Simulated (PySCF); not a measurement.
# C4H9NO2: the cost of one run

The runs use PySCF 2.14.0, with density-fitted response routines of our own; the level of theory stands in each step. All values are computed, except where a source is named. Atoms count from 0, in the outputs and in this text.

## (1) Starting geometry

16 atoms, charge 0, multiplicity 1; geometry from: GFN2-xTB. The atoms were then displaced at random by about 0.01 Å, so the start is not that level's minimum.

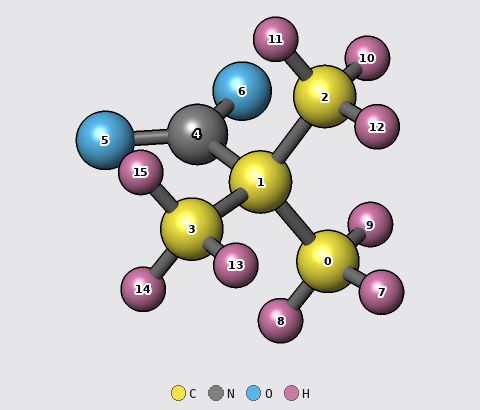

The starting geometry (carbon yellow, nitrogen grey, oxygen blue, hydrogen pink), atoms numbered.

## (2) Optimising the geometry at PBE0-D3(BJ)/def2-SVP

What the job is given:

```
{"job": {"xc": "PBE0", "basis": "def2-SVP", "d3": "d3bj", "grid": 1, "shake": 0.01, "kind": "geom"}, "charge": 0, "multiplicity": 1}
C     -0.805650    -0.664160    -1.076620
C     -0.035390     0.019770     0.039080
C      1.096310     0.859240    -0.531100
C      0.490780    -0.986260     1.060190
N     -0.970840     0.979890     0.697550
O     -1.210740     0.841720     1.877750
O     -1.420070     1.858570     0.013800
H     -0.161200    -1.282920    -1.666000
H     -1.641430    -1.230520    -0.654860
H     -1.246550     0.115510    -1.731180
H      0.718650     1.631050    -1.172960
H      1.682980     1.337500     0.286650
H      1.764940     0.237570    -1.097930
H      1.117420    -1.689370     0.593260
H     -0.381310    -1.551350     1.489750
H      0.983050    -0.478640     1.883350
```

Started as:

```console
> OMP_NUM_THREADS=1 python probes_run.py task.json out
```

The driver reads the jobs from task.json and runs them one after another.

**Question.** How long does this first job take on 1 thread of Intel Xeon 6975P-C, shared host, and how much memory does it need?

About 41 s, with a peak of 0.6 GiB.
